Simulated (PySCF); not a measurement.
NMR shielding calculation, with input and output: C$_{5}$H$_{10}$O

C$_{5}$H$_{10}$O, computed with GIAO PBE/pcSseg-1 NMR shielding, non-relativistic, IEF-PCM chloroform (PySCF 2.14.0).

The geometry comes from this level: GFN2-xTB, MD frame at 2943 fs, 200 K. Figures and captions count atoms from 1; the log counts them from 0 in places.

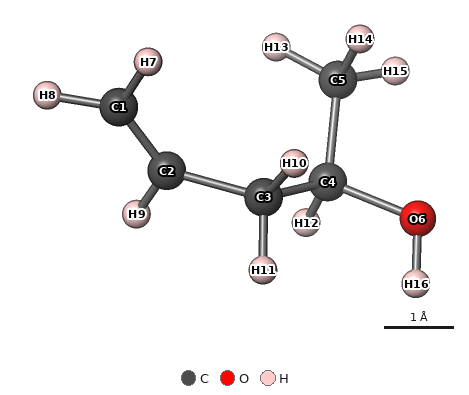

Figure 1. The input geometry (ball-and-stick view, seen at a tilt; atoms are numbered from 1 in the order of the input). Bond lengths as drawn: C–C 1.30 to 1.54 Å, C–H 1.07 to 1.12 Å, C–O 1.46 Å and H–O 0.96 Å.

The input:
```
{"job": {"kind": "nmr", "xc": "PBE", "basis": "pcSseg-1", "pop": false, "solvent": "chloroform"}, "charge": 0, "multiplicity": 1}
C      2.659446    -0.102349     0.798971
C      1.620519    -0.768631     0.399802
C      0.812502    -0.577281    -0.823960
C     -0.649880    -0.175169    -0.565839
C     -0.736407     1.206983     0.065738
O     -1.328916    -0.140844    -1.857534
H      3.030444     0.750217     0.264393
H      3.224677    -0.350092     1.675802
H      1.246041    -1.605572     0.970916
H      1.251596     0.147486    -1.527044
H      0.764659    -1.537852    -1.297070
H     -1.187496    -0.942450     0.014654
H     -0.348676     1.272174     1.075127
H     -0.211334     1.980484    -0.506091
H     -1.802320     1.545884     0.046980
H     -1.330847    -1.001845    -2.287996
```

The first line tells a small driver script what to run in PySCF; the rest is the geometry in Å.

Command:
```bash
OMP_NUM_THREADS=1 python <driver script> task.json out
```

Output:
```
coarse grid: 12720 points
cycle   1  E = -271.1376244652  dE =  4.548e-01  |g| = 8.552e-01  |ddm| = 3.419e+00
cycle   2  E = -270.8742455970  dE =  2.634e-01  |g| = 1.427e+00  |ddm| = 2.275e+00
cycle   3  E = -271.2883316674  dE = -4.141e-01  |g| = 1.766e-01  |ddm| = 1.693e+00
cycle   4  E = -271.2942577166  dE = -5.926e-03  |g| = 5.004e-02  |ddm| = 1.842e-01
cycle   5  E = -271.2948097895  dE = -5.521e-04  |g| = 1.413e-02  |ddm| = 5.233e-02
cycle   6  E = -271.2948373493  dE = -2.756e-05  |g| = 9.205e-03  |ddm| = 1.731e-02
cycle   7  E = -271.2948593201  dE = -2.197e-05  |g| = 1.412e-03  |ddm| = 7.449e-03
cycle   8  E = -271.2948597882  dE = -4.681e-07  |g| = 4.196e-04  |ddm| = 1.421e-03
final grid: 120968 points
cycle   9  E = -271.3591232768  dE = -1.949e-05  |g| = 1.765e-02  |ddm| = 3.999e-02
cycle  10  E = -271.3589680977  dE =  1.552e-04  |g| = 3.245e-02  |ddm| = 4.053e-02
cycle  11  E = -271.3591905641  dE = -2.225e-04  |g| = 3.862e-03  |ddm| = 2.797e-02
cycle  12  E = -271.3591937991  dE = -3.235e-06  |g| = 5.778e-04  |ddm| = 3.247e-03
cycle  13  E = -271.3591938537  dE = -5.465e-08  |g| = 3.457e-04  |ddm| = 6.657e-04
cycle  14  E = -271.3591938839  dE = -3.012e-08  |g| = 3.883e-05  |ddm| = 2.833e-04
cycle  15  E = -271.3591938842  dE = -2.957e-10  |g| = 1.399e-05  |ddm| = 4.741e-05
```

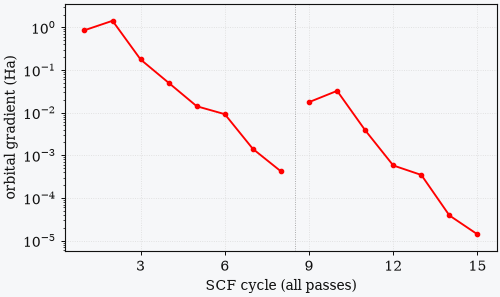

Figure 2. Convergence of the self-consistent field: orbital gradient against the SCF cycle. The dotted line marks the change from a coarse to the final integration grid. The first 8 cycles use a coarse grid, the final grid takes over at cycle 9, and the field converges after 15 cycles in all.

```
converged SCF energy = -271.3591938842

GIAO shielding tensors (ppm)
atom      isotropic    diamagn.    paramagn.     s11        s22        s33       span
  0 C       68.637     252.795    -184.157    -32.378     80.090    158.199    190.577
  1 C       43.548     256.317    -212.769    -67.766     39.494    158.916    226.682
  2 C      129.185     249.031    -119.847    101.754    134.083    151.717     49.963
  3 C      103.436     245.383    -141.947     72.604     93.384    144.318     71.714
  4 C      160.351     246.823     -86.472    145.621    152.102    183.331     37.710
  5 O      251.342     388.402    -137.060    198.179    258.266    297.582     99.403
  6 H       26.557      31.375      -4.818     23.589     25.965     30.117      6.527
  7 H       26.563      28.955      -2.392     24.186     25.717     29.787      5.601
  8 H       25.697      32.208      -6.511     23.000     25.167     28.923      5.923
  9 H       29.416      32.043      -2.626     26.891     29.407     31.951      5.060
 10 H       29.282      31.922      -2.640     25.766     29.292     32.789      7.023
 11 H       26.839      32.152      -5.313     23.334     26.658     30.525      7.192
 12 H       30.212      30.973      -0.761     25.862     29.293     35.482      9.620
 13 H       30.509      30.596      -0.087     27.331     28.947     35.249      7.919
 14 H       29.605      28.443       1.162     25.729     27.186     35.902     10.173
 15 H       30.336      32.227      -1.891     22.643     26.535     41.831     19.188
```

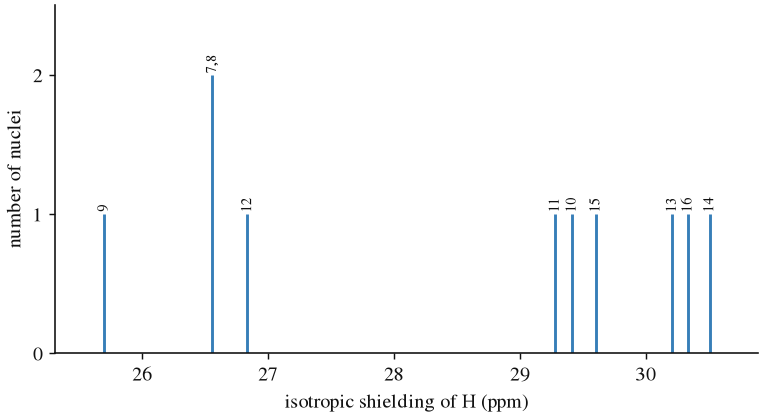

Figure 3. Isotropic shieldings of the hydrogen nuclei in this fixed geometry, labelled by atom number; shielding grows to the right, so chemical shift grows to the left. The least shielded is H9 (25.7 ppm), the most shielded H14 (30.5 ppm).

Results in brief:

```csv
quantity,value
outcome,converged
total energy,−271.359194 hartree
HOMO,−5.89 eV
LUMO,−0.52 eV
dipole moment,1.68 D
"isotropic shielding, C",43.5 to 160.4 ppm
"isotropic shielding, O",251.3 ppm
"isotropic shielding, H",25.7 to 30.5 ppm
hardware,"1 CPU thread, shared host"
wall time,14 s
peak memory,0.7 GiB
```

Hardware used: one thread of Intel Xeon at 2.8 GHz. The machine was shared with other jobs.
